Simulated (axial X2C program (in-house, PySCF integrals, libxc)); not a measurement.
**TaSe: relativistic diatomic calculation**

TaSe, single determinant with Ω = 3/2. Level asked for: PBE0, two-component X2C with atomic mean-field Coulomb and Gaunt terms, Ta dyall-cv3z, Se dyall-cv3z (cores contracted) (axial X2C program (in-house, PySCF integrals, libxc)).

Input:
```
{"zs": [73, 34], "q": 0, "bas": ["dyall-cv3z", "dyall-cv3z"], "levels": ["PBE0", "HF", "B3LYP"], "cc": true, "r0": 2.33, "thr": -1.0, "nmax": 90, "npts": 10, "nst": 2, "ntry": 6}
```

The line is the task of a batch: nuclear charges, charge, bases, the levels to run, a first guess of the distance and further settings. This report covers PBE0 with spin-orbit coupling. The log is that of the reference distance 2.259 Å, started from orbitals converged before.

The run was one of a batch that the task file lists, launched with:
```bash
python <driver script> task.json out
```

The program's output:
```
two-component X2C + atomic mean field  PBE0
basis functions 287  fitting functions 1494  grid points 5803
iter        total energy     max residual
   1     -18032.405649404     4.87e-05
   2     -18032.405649412     3.17e-05
   3     -18032.405649412     1.88e-05
converged
one-electron -25941.78595982  Coulomb 7751.17437516  exact exchange -100.58241018  xc functional -308.38476087  nuclear repulsion 581.41559872  atomic mean-field constant -14.24249243
```

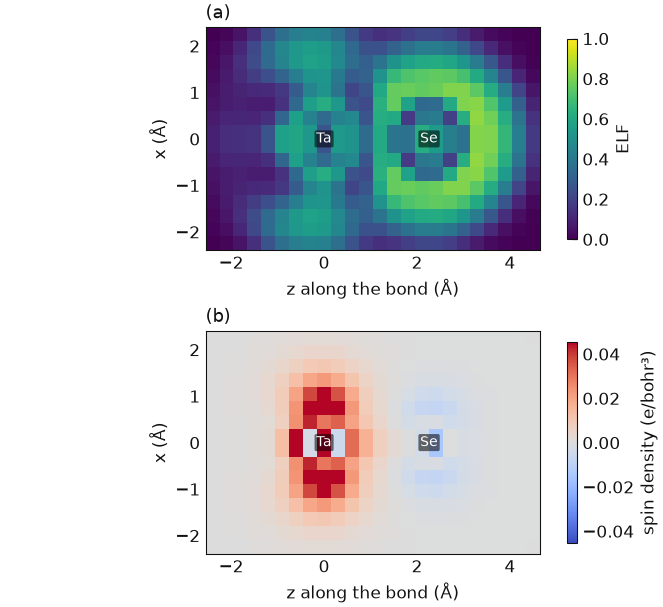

**Figure 1.** (a) electron localisation function; (b) spin density, in a plane that holds the axis, at 2.26 Å, on points 0.3 Å apart (one half computed, the other mirrored); the structure near the nuclei is finer than these points.

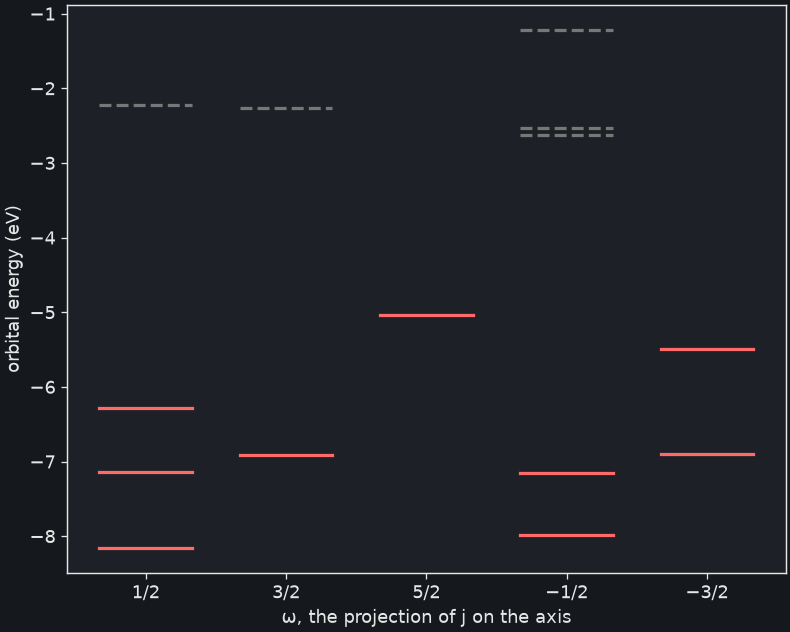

**Figure 2.** Orbital energies near the frontier at 2.26 Å, filled (solid) and empty (dashed). The highest filled spinor (5/2; 99 % Ta d) lies at −5.04 eV, the lowest empty one (−1/2; 52 % Ta s, 29 % Ta p) at −2.62 eV.

What the run reported:

```tsv
quantity	value
outcome	not converged in a step after the SCF shown
hardware	1 thread of Arm Neoverse V1, 24 GiB of memory available, shared host
wall time	21 s
peak memory	0.86 GiB
```

Diagnosis:

The SCF whose log is shown converged, but a later step did not. The run therefore gave no full result.
